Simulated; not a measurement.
# Neighbours in TiTe₂, shell by shell

TiTe₂, cubic, space group Fm3̄m (No. 225); a = 6.881 Å. This is the relaxed structure, by r²SCAN.

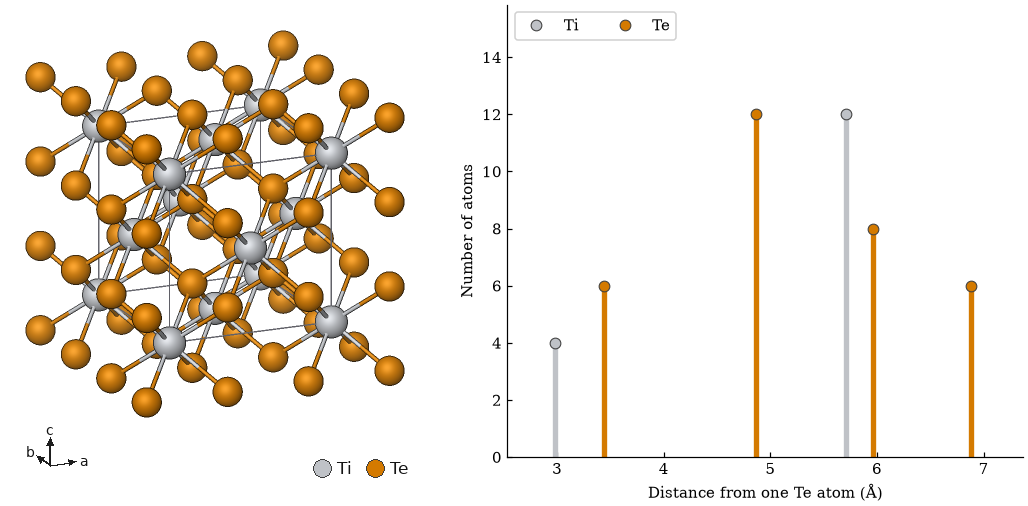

Counting outward from one Te, the atoms come in shells: 4 Ti at 2.98 Å, 6 Te at 3.44 Å, 12 Te at 4.87 Å and 12 Ti at 5.71 Å. These are the distances at which a pair distribution function of the crystal peaks. The nearest other Te atoms lie 3.44 Å away, 1.15 times as far as the first shell.

```
distance (Å)  element  atoms
       2.980       Ti      4
       3.441       Te      6
       4.866       Te     12
       5.706       Ti     12
       5.959       Te      8
       6.881       Te      6
```

The structure was constructed for the calculation and doesn't come from an experiment.

Run time: 14 s on 4 threads of Arm Neoverse N1, shared host (cell relaxation, r2SCAN, TiTe2, 3 atoms, k-mesh 10×10×10, cutoff 500 eV).
